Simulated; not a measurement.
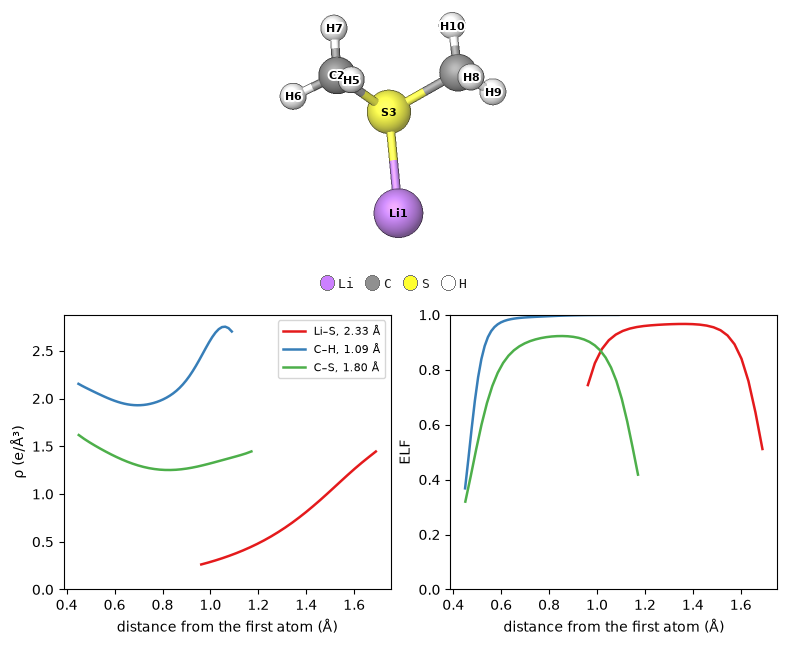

Figure. C2H6LiS (charge +1). Electron density and ELF along straight lines between neighbouring atoms. The curves leave out the atomic cores. The structure is drawn too.

Geometry: PBE0-D4/def2-TZVP.

These are results of RKS PBE0-D4/def2-TZVPPD, not measurements.

The calculation's input:

```
crystal:
  periodic: [false, false, false]
  atoms:
    - {symbol: Li, position_ang: [0.099387, 0.152118, -2.801043]}
    - {symbol: C, position_ang: [1.386802, -0.074597, 0.336950]}
    - {symbol: S, position_ang: [-0.006974, -0.685335, -0.627569]}
    - {symbol: C, position_ang: [-1.407572, 0.039023, 0.243945]}
    - {symbol: H, position_ang: [1.415186, 1.014003, 0.360431]}
    - {symbol: H, position_ang: [2.297820, -0.464394, -0.117053]}
    - {symbol: H, position_ang: [1.305527, -0.470811, 1.348753]}
    - {symbol: H, position_ang: [-1.348397, 1.126339, 0.269465]}
    - {symbol: H, position_ang: [-2.314995, -0.275760, -0.271331]}
    - {symbol: H, position_ang: [-1.426784, -0.360689, 1.257452]}
basis:
  gaussian: {orbitals: "def2-TZVPPD.json"}
total_charge: 1
hamiltonian: {xc: pbe0, dispersion: d4}
output: {orbitals: {seedname: orbitals}}
```

Launched as:

```sh
dft run in.yaml --threads 4 --pin off --events-out ev --progress --plain --max-ram 9574MiB
```

Question: What kind of bonding do the profiles show?

Answer: Li–S (2.33 Å): the density is about 0.44 e/Å³ at the midpoint; the ELF peaks at about 0.95 in the valence shell of S, 1.0 Å from its nucleus, and falls to about 0.05 next to Li; a largely ionic contact.
C–H (1.09 Å): ρ at the midpoint is about 2 e/Å³; the ELF climbs to about 1 towards the hydrogen, as it does in any bond to H; an ordinary covalent bond to hydrogen.
C–S (1.80 Å): ρ is about 1.3 e/Å³ halfway; the ELF peaks at about 0.90 between the atoms: a covalent bond.

The PBE0-D4/def2-TZVPPD run behind this (10 atoms in its input) took 1.9 s (wall time) on 4 threads of Intel Xeon Platinum 8559C. The host was shared, and the program was a development build.
